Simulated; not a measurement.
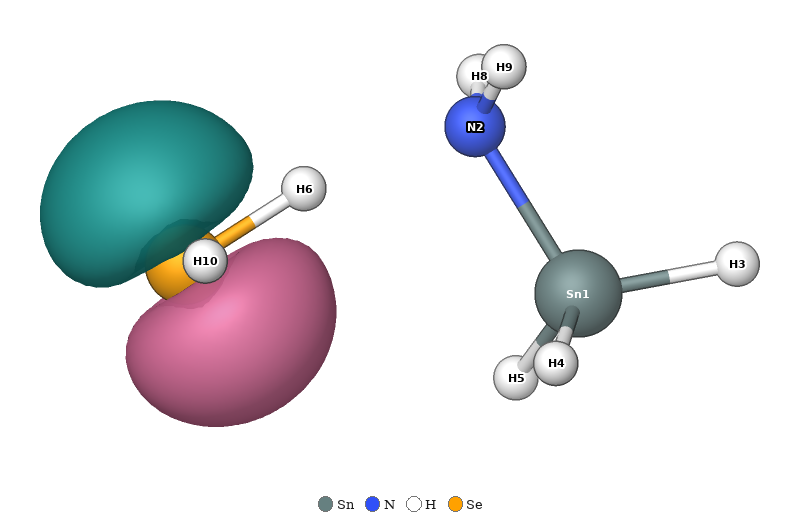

The picture shows: H$_{5}$NSn···H$_{2}$Se. The HOMO at ±0.15 Å⁻³ᐟ² (teal and pink are the two phases), seen at a tilt.

Core potentials replace the inner electrons of Sn.

Level of theory: RKS PBE0-D4/def2-SVP.

```tsv
atom	x (Å)	y (Å)	z (Å)
Sn	-0.1995	-1.4122	-0.5052
N	1.1143	0.0636	0.1082
H	0.5904	-2.9340	-0.6409
H	-1.4058	-1.4706	0.6997
H	-0.7761	-0.8970	-2.0252
H	-0.0412	1.6248	0.1882
Se	-1.1678	2.6218	0.1590
H	1.8787	0.2147	-0.5499
H	1.5384	-0.1312	1.0151
H	-1.5312	2.3201	1.5510
```

**What is the character of this orbital?**

Its weight (Hirshfeld) is mainly on Se7 (about 90 %); largely a lone pair of Se7. Its energy is −6.17 eV.

The PBE0-D4/def2-SVP relaxation behind this (10 atoms in its input) took 66 s of wall time on 2 threads of AMD EPYC 9R14 (Zen 4), with a peak memory of 0.28 GiB. The host was shared, and the program was a development build.
